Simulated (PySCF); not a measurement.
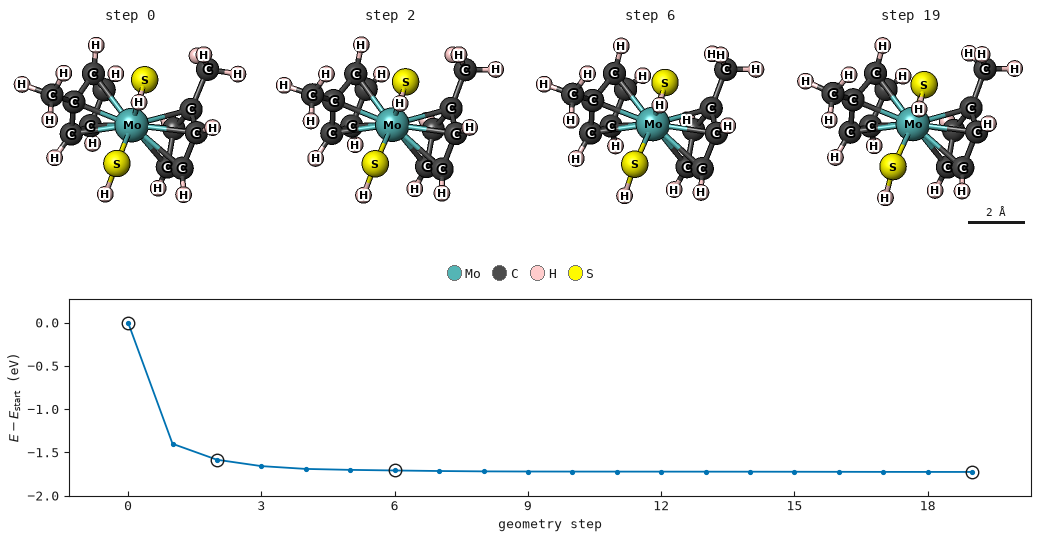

Frames of a relaxation of C12H16MoS2, marked on the history of the run. Style: ball-and-stick. Shown at a tilt.

The start comes from GFN2-xTB. Its atoms were then displaced at random by about 0.03 Å.

All numbers below come from PySCF, PBE0-D3(BJ)/def2-SVP geometry optimisation, gas phase. 

Q: Describe the path.

A: The atom that moves furthest after the best rigid fit is an H atom (0.33 Å). Largest moves by element: H 0.33 Å, S 0.21 Å, C 0.14 Å, Mo 0.11 Å. Near-neighbour distances that change, for instance: C–Mo 2.395 → 2.242 Å, Mo–S 2.333 → 2.452 Å, C–C 1.509 → 1.408 Å, C–Mo 2.427 → 2.333 Å. Bond angles that change, for instance: Mo–C–H 132.7° → 121.0°, Mo–C–H 129.8° → 120.8°, H–C–H 117.1° → 108.3°. Over 19 geometry steps the energy falls by 1.725 eV. The run took 12 min on 2 threads of Intel(R) Xeon(R) 6975P-C, on a shared host. From step 0 to 2: an H atom moves most (0.21 Å), energy −1.584 eV. From step 2 to 6: an H atom moves most (0.12 Å), energy −0.124 eV. From step 6 to 19: an H atom moves most (0.18 Å), energy −0.017 eV.
